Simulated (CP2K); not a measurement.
# C2H4FNS (SMILES NC(=S)CF): a chain of runs, part 2 of 2

CP2K 2026.2.

### Step 3. The harmonic vibrations at PM6 (run 2)

The input, qs.inp:

```
&GLOBAL
   PROJECT_NAME qs
   RUN_TYPE VIBRATIONAL_ANALYSIS
   PRINT_LEVEL LOW
&END GLOBAL

&FORCE_EVAL
   METHOD Quickstep
   &DFT
      &QS
         METHOD PM6
         EPS_DEFAULT 1.0E-10
         &SE
            &COULOMB
               CUTOFF [angstrom] 50
               RC_RANGE [angstrom] 0
            &END COULOMB
            &EXCHANGE
               CUTOFF [angstrom] 50
               RC_RANGE [angstrom] 0
            &END EXCHANGE
         &END SE
      &END QS
      &POISSON
         PERIODIC NONE
         POISSON_SOLVER ANALYTIC
      &END POISSON
      &SCF
         SCF_GUESS ATOMIC
         EPS_SCF 1.0E-08
         MAX_SCF 100
         ADDED_MOS 8
         &DIAGONALIZATION
            ALGORITHM STANDARD
         &END DIAGONALIZATION
         &MIXING
            METHOD DIRECT_P_MIXING
            ALPHA 0.4
         &END MIXING
      &END SCF
      &PRINT
         &MOMENTS
            PERIODIC F
            REFERENCE COM
            MAX_MOMENT 1
         &END MOMENTS
         &MULLIKEN OFF
         &END MULLIKEN
         &HIRSHFELD OFF
         &END HIRSHFELD
      &END PRINT
   &END DFT
   &SUBSYS
      &CELL
         ABC 11.9 9.8 11.6
         PERIODIC NONE
      &END CELL
      &COORD
         N      4.701131     4.438859     5.839697
         C      5.939606     4.907876     6.116273
         S      6.248226     5.636294     7.572751
         C      7.073329     4.789472     5.134440
         F      6.697120     4.189226     3.959636
         H      4.450412     3.988311     4.973433
         H      3.957332     4.533615     6.524730
         H      7.903130     4.178421     5.559529
         H      7.476286     5.794693     4.870063
      &END COORD
      &TOPOLOGY
         &CENTER_COORDINATES
         &END CENTER_COORDINATES
      &END TOPOLOGY
   &END SUBSYS
&END FORCE_EVAL

&VIBRATIONAL_ANALYSIS
   DX 0.005
   INTENSITIES T
   NPROC_REP 1
   &PRINT
      &PROGRAM_RUN_INFO ON
      &END PROGRAM_RUN_INFO
   &END PRINT
&END VIBRATIONAL_ANALYSIS
```

On the command line:

```bash
$ OMP_NUM_THREADS=1 cp2k.psmp -i qs.inp > qs.out 2>&1
```

Standard output:

```text
CP2K| version string:                                       CP2K version 2026.2
 CP2K| Input file name                                                    qs.inp

 GLOBAL| Basis set file name                                           BASIS_SET
 GLOBAL| Potential file name                                           POTENTIAL
 GLOBAL| Coordinate file name                                      __STD_INPUT__
 GLOBAL| Method name                                                        CP2K
 GLOBAL| Project name                                                         qs
 GLOBAL| Run type                                           VIBRATIONAL_ANALYSIS
 GLOBAL| FFT library                                                       FFTW3
 GLOBAL| Diagonalization library                                       ScaLAPACK
 GLOBAL| Global print level                                                  LOW
 GLOBAL| Total number of message passing processes                             1
 GLOBAL| Number of threads for this process                                    1
 GLOBAL| CPU model name                                 Intel(R) Xeon(R) 6975P-C

 GENERATE|  Preliminary Number of Bonds generated:                             0
 GENERATE|  Achieved consistency in connectivity generation.

                                   2008 - 2015

 SEMIEMPIRICAL|                             Coulomb Integral cutoff/taper values
 SEMIEMPIRICAL| Cutoff [a.u.]                                             94.486
 SEMIEMPIRICAL| Taper  [a.u.]                                             94.486
 SEMIEMPIRICAL| Range  [a.u.]                                              0.000

 SEMIEMPIRICAL|                            Exchange Integral cutoff/taper values
 SEMIEMPIRICAL| Cutoff [a.u.]                                             94.486
 SEMIEMPIRICAL| Taper  [a.u.]                                             94.486
 SEMIEMPIRICAL| Range  [a.u.]                                              0.000

 TOTAL NUMBERS AND MAXIMUM NUMBERS

  Total number of            - Atomic kinds:                                   5
                             - Atoms:                                          9
                             - Shell sets:                                    15
                             - Shells:                                        15
                             - Primitive Cartesian functions:                 90
                             - Cartesian basis functions:                     30
                             - Spherical basis functions:                     29

  Maximum angular momentum of the orbital basis functions:                     2

 SCF PARAMETERS         Density guess:                                    ATOMIC
                        --------------------------------------------------------
                        max_scf:                                             100
                        max_scf_history:                                       0
                        max_diis:                                              4
                        --------------------------------------------------------
                        eps_scf:                                        1.00E-08
                        eps_scf_history:                                0.00E+00
                        eps_diis:                                       1.00E-01
                        eps_eigval:                                     1.00E-05
                        --------------------------------------------------------
                        level_shift [a.u.]:                             0.000000
                        added MOs                                         8    0
                        --------------------------------------------------------
                        Mixing method:                           DIRECT_P_MIXING
                        --------------------------------------------------------
                        No outer SCF

 *******************************************************************************
 *******************************************************************************
 **                                                                           **
 **  #  #   #    #                  #     #                      ##           **
 **  #  #        ###   # ##   ###  ####         ##   # #    ###   #           **
 **  #  #   #    #  #  ##    #  #   #     #    #  #  ## #  #  #   #           **
 **   ##    #    #  #  #     # ##   #     #    #  #  #  #  # ##   #           **
 **   ##    #    ###   #      # #    ##   #     ##   #  #   # #  ###          **
 **                                                                           **
 **   ##               ##                 #                                   **
 **  #  #  # #    ###   #    #  #   ###         ###                           **
 **  #  #  ## #  #  #   #    #  #  ##     #    ##                             **
 **                           ##                                              **
 **                                       2008 - 2015                         **
 *******************************************************************************
 *******************************************************************************

  (   0 :    0,   0)

[... 9 lines left out ...]
  Dipole moment [Debye]
[... 9 lines left out ...]
  Dipole moment [Debye]
[... 9 lines left out ...]
  Dipole moment [Debye]
[... 9 lines left out ...]
  Dipole moment [Debye]
[... 9 lines left out ...]
  Dipole moment [Debye]
[... 9 lines left out ...]
  Dipole moment [Debye]
[... 9 lines left out ...]
  Dipole moment [Debye]
[... 9 lines left out ...]
  Dipole moment [Debye]
[... 9 lines left out ...]
  Dipole moment [Debye]
[... 9 lines left out ...]
  Dipole moment [Debye]
[... 9 lines left out ...]
  Dipole moment [Debye]
[... 9 lines left out ...]
  Dipole moment [Debye]
[... 9 lines left out ...]
  Dipole moment [Debye]
[... 9 lines left out ...]
  Dipole moment [Debye]
[... 9 lines left out ...]
  Dipole moment [Debye]
[... 9 lines left out ...]
  Dipole moment [Debye]
[... 9 lines left out ...]
  Dipole moment [Debye]
[... 9 lines left out ...]
  Dipole moment [Debye]
[... 9 lines left out ...]
  Dipole moment [Debye]
[... 9 lines left out ...]
  Dipole moment [Debye]
[... 9 lines left out ...]
  Dipole moment [Debye]
[... 9 lines left out ...]
  Dipole moment [Debye]
[... 9 lines left out ...]
  Dipole moment [Debye]
[... 9 lines left out ...]
  Dipole moment [Debye]
[... 9 lines left out ...]
  Dipole moment [Debye]
[... 9 lines left out ...]
  Dipole moment [Debye]
[... 9 lines left out ...]
  Dipole moment [Debye]
[... 9 lines left out ...]
  Dipole moment [Debye]
[... 9 lines left out ...]
  Dipole moment [Debye]
[... 9 lines left out ...]
  Dipole moment [Debye]
[... 9 lines left out ...]
  Dipole moment [Debye]
[... 9 lines left out ...]
  Dipole moment [Debye]
[... 9 lines left out ...]
  Dipole moment [Debye]
[... 9 lines left out ...]
  Dipole moment [Debye]
[... 9 lines left out ...]
  Dipole moment [Debye]
[... 9 lines left out ...]
  Dipole moment [Debye]
[... 9 lines left out ...]
  Dipole moment [Debye]
[... 9 lines left out ...]
  Dipole moment [Debye]
[... 9 lines left out ...]
  Dipole moment [Debye]
[... 9 lines left out ...]
  Dipole moment [Debye]
[... 9 lines left out ...]
  Dipole moment [Debye]
[... 9 lines left out ...]
  Dipole moment [Debye]
[... 9 lines left out ...]
  Dipole moment [Debye]
[... 9 lines left out ...]
  Dipole moment [Debye]
[... 9 lines left out ...]
  Dipole moment [Debye]
[... 9 lines left out ...]
  Dipole moment [Debye]
[... 9 lines left out ...]
  Dipole moment [Debye]
[... 9 lines left out ...]
  Dipole moment [Debye]
[... 9 lines left out ...]
  Dipole moment [Debye]
[... 9 lines left out ...]
  Dipole moment [Debye]
[... 9 lines left out ...]
  Dipole moment [Debye]
[... 9 lines left out ...]
  Dipole moment [Debye]
[... 9 lines left out ...]
  Dipole moment [Debye]
[... 9 lines left out ...]
  Dipole moment [Debye]
[... 55 lines left out ...]
 VIB| Hessian in cartesian coordinates (mass weighted)
[... 95 lines left out ...]
 VIB| Frequencies after removal of the rotations and translations

 VIB| Internal  Low frequencies ---
 VIB|  4.3656535E-02  1.2694222E+00  2.2037366E+00  4.0659916E+00  4.1516010E+00
 VIB|  4.9192825E+00  6.8259920E+00  1.4385264E+01  1.8134638E+01  2.1291743E+01
 VIB|  2.6689183E+01  2.9195556E+01  3.0883255E+01  3.2355482E+01  3.7506083E+01
 VIB|  4.7490119E+01  5.4341224E+01  1.4314955E+02  1.5072406E+02  1.5958342E+02
 VIB|  1.6227910E+02
 VIB| No Raman intensities available. Check input

 VIB|                        NORMAL MODES - CARTESIAN DISPLACEMENTS
 VIB|
 VIB|                         1                    2                    3
 VIB|Frequency (cm^-1)  4.5857350729E+01    2.4727907564E+02    3.2580982378E+02
 VIB|IR int (KM/Mole)   1.2072335398E+01    1.4578593272E+01    1.7970800846E-01
 VIB|Red.Masses (a.u.)  2.9262028002E+00    7.1493748632E+00    5.6259911940E+00
 VIB|Frc consts (a.u.)  2.3287013156E-04    1.6543761140E-02    2.2600541399E-02
  ATOM  EL               X     Y     Z       X     Y     Z       X     Y     Z
     1  N              -0.03  0.09 -0.04   -0.32 -0.02  0.16    0.01  0.13  0.30
     2  C              -0.02  0.07 -0.03   -0.27 -0.08 -0.01    0.12  0.02 -0.03
     3  S               0.02 -0.08  0.03    0.14 -0.02 -0.13   -0.14 -0.00  0.09
[... 5 lines of this table left out ...]
     9  H              -0.44  0.31 -0.36   -0.18  0.09  0.30    0.02 -0.08 -0.18

 VIB|                         4                    5                    6
 VIB|Frequency (cm^-1)  4.4255532224E+02    4.4719005184E+02    4.8678278412E+02
 VIB|IR int (KM/Mole)   5.5980902464E+00    7.5695918737E+00    1.1884420079E+02
 VIB|Red.Masses (a.u.)  3.3670206035E+00    5.1294560845E+00    1.1099140294E+00
 VIB|Frc consts (a.u.)  2.4955849323E-02    3.8819239973E-02    9.9529358837E-03
  ATOM  EL               X     Y     Z       X     Y     Z       X     Y     Z
     1  N               0.04 -0.14  0.00   -0.00 -0.02 -0.19   -0.01  0.05 -0.02
     2  C              -0.12  0.36 -0.11   -0.05 -0.12  0.21   -0.02  0.06 -0.03
     3  S               0.03 -0.02  0.07    0.07  0.12  0.17    0.01 -0.02  0.01
[... 5 lines of this table left out ...]
     9  H               0.43 -0.23 -0.03   -0.44  0.02 -0.01    0.04 -0.01 -0.01

 VIB|                         7                    8                    9
 VIB|Frequency (cm^-1)  5.7341257794E+02    8.3242142836E+02    9.3462796759E+02
 VIB|IR int (KM/Mole)   2.4304816867E+02    6.9945055309E+01    9.5465107791E+00
 VIB|Red.Masses (a.u.)  1.1582543463E+00    5.2816176285E+00    1.8404666576E+00
 VIB|Frc consts (a.u.)  1.4412184512E-02    1.3849844717E-01    6.0841084127E-02
  ATOM  EL               X     Y     Z       X     Y     Z       X     Y     Z
     1  N               0.03 -0.09  0.04    0.23  0.11  0.10    0.00 -0.01  0.00
     2  C              -0.01  0.03 -0.01    0.09  0.13  0.25   -0.04  0.13 -0.06
     3  S               0.00 -0.01  0.00   -0.04 -0.09 -0.17    0.00 -0.01  0.00
[... 5 lines of this table left out ...]
     9  H              -0.06  0.03 -0.02   -0.31 -0.01  0.10   -0.66  0.09 -0.13

 VIB|                        10                   11                   12
 VIB|Frequency (cm^-1)  1.0127212854E+03    1.1338405062E+03    1.1858853457E+03
 VIB|IR int (KM/Mole)   6.9280591577E+01    9.2296910040E-01    2.0223369297E+01
 VIB|Red.Masses (a.u.)  2.4098931233E+00    1.0551329941E+00    2.3471126021E+00
 VIB|Frc consts (a.u.)  9.3533913000E-02    5.1333701929E-02    1.2491390202E-01
  ATOM  EL               X     Y     Z       X     Y     Z       X     Y     Z
     1  N              -0.12  0.01  0.09    0.00 -0.00  0.00    0.03  0.01 -0.01
     2  C              -0.06  0.07  0.19   -0.01  0.04 -0.02   -0.02 -0.00  0.01
     3  S              -0.01 -0.02 -0.03    0.00 -0.00  0.00    0.00 -0.00 -0.01
[... 5 lines of this table left out ...]
     9  H               0.18 -0.03 -0.20   -0.10  0.24  0.65    0.23  0.12  0.62

 VIB|                        13                   14                   15
 VIB|Frequency (cm^-1)  1.2196798927E+03    1.2484129569E+03    1.3441111465E+03
 VIB|IR int (KM/Mole)   5.8041102285E+01    1.5672558521E+02    8.3711407104E+01
 VIB|Red.Masses (a.u.)  1.1990183151E+00    1.5699934585E+00    2.4130827528E+00
 VIB|Frc consts (a.u.)  6.7500810932E-02    9.2598898929E-02    1.6498103575E-01
  ATOM  EL               X     Y     Z       X     Y     Z       X     Y     Z
     1  N              -0.01  0.00  0.02    0.01  0.04  0.09    0.00  0.03  0.07
     2  C               0.02 -0.00 -0.02    0.01 -0.06 -0.15    0.02 -0.08 -0.20
     3  S              -0.00  0.00  0.00    0.00  0.01  0.02    0.00  0.01  0.02
[... 5 lines of this table left out ...]
     9  H               0.63 -0.27  0.13   -0.19  0.20  0.44    0.01 -0.13 -0.53

 VIB|                        16                   17                   18
 VIB|Frequency (cm^-1)  1.5124671713E+03    1.6178901688E+03    2.6259068990E+03
 VIB|IR int (KM/Mole)   3.1004669835E+02    1.6611780279E+02    1.1229247191E+02
 VIB|Red.Masses (a.u.)  4.5407684897E+00    1.2177955554E+00    1.0861760506E+00
 VIB|Frc consts (a.u.)  3.9309065434E-01    1.2063238147E-01    2.8343293629E-01
  ATOM  EL               X     Y     Z       X     Y     Z       X     Y     Z
     1  N               0.25  0.08  0.03   -0.11 -0.04 -0.02   -0.00  0.00 -0.00
     2  C              -0.46 -0.13  0.01    0.05  0.02  0.01   -0.00  0.00 -0.00
     3  S               0.00  0.00  0.00    0.00  0.00  0.00   -0.00  0.00 -0.00
[... 5 lines of this table left out ...]
     9  H               0.14 -0.11 -0.13   -0.02  0.01  0.02   -0.29 -0.62  0.16

 VIB|                        19                   20                   21
 VIB|Frequency (cm^-1)  2.6944840567E+03    2.7725424612E+03    2.7958612725E+03
 VIB|IR int (KM/Mole)   7.2405509543E+01    2.1780444298E+02    2.2150020908E+02
 VIB|Red.Masses (a.u.)  1.0457889505E+00    1.0519981921E+00    1.0805852307E+00
 VIB|Frc consts (a.u.)  2.8733380909E-01    3.0602918832E-01    3.1965515239E-01
  ATOM  EL               X     Y     Z       X     Y     Z       X     Y     Z
     1  N              -0.00 -0.00  0.00   -0.05 -0.00  0.03   -0.00 -0.03 -0.07
     2  C               0.01 -0.00 -0.01   -0.01 -0.00 -0.00   -0.00 -0.00 -0.00
     3  S               0.00  0.00  0.00   -0.00  0.00  0.00    0.00  0.00  0.00
[... 5 lines of this table left out ...]
     9  H              -0.25 -0.64  0.18   -0.00 -0.01  0.00   -0.00 -0.00  0.00

 MEMORY| Estimated peak process memory [MiB]                                 196

 -------------------------------------------------------------------------------
 -                                                                             -
 -                                T I M I N G                                  -
 -                                                                             -
 -------------------------------------------------------------------------------
 SUBROUTINE                       CALLS  ASD         SELF TIME        TOTAL TIME
                                MAXIMUM       AVERAGE  MAXIMUM  AVERAGE  MAXIMUM
 CP2K                                 1  1.0    0.002    0.002    3.060    3.060
 vb_anal                              1  2.0    3.042    3.042    3.054    3.054
 -------------------------------------------------------------------------------

 -------------------------------------------------------------------------------
```

Wall time 3.9 s (1 thread of Intel Xeon 6975P-C (Granite Rapids), shared host); peak memory 0.19 GiB.

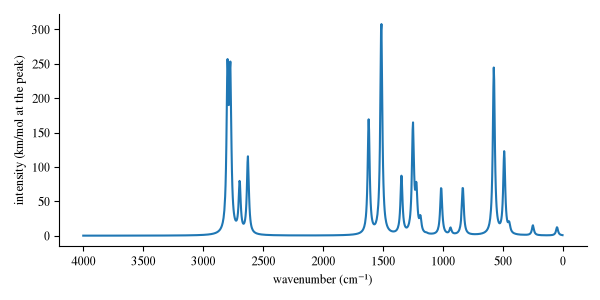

Harmonic infrared spectrum, unscaled, lines broadened by 10 cm⁻¹.

### Step 4. Results

The summary covers parts 1 to 2.

```
                               quantity           value
    run 1, PM6: total energy at the end    -41.32004 Eh
              run 1, PM6: dipole moment          3.36 D
          run 1, PM6: heat of formation  -38.6 kcal/mol
 run 2, PM6: lowest harmonic wavenumber         46 cm⁻¹
run 2, PM6: highest harmonic wavenumber       2796 cm⁻¹
          run 2, PM6: zero-point energy    152.5 kJ/mol
```

**Reading.** The optimisation (run 1, PM6) took 10 steps. All 21 modes (run 2, PM6) are real, so the shape is a minimum at this level.
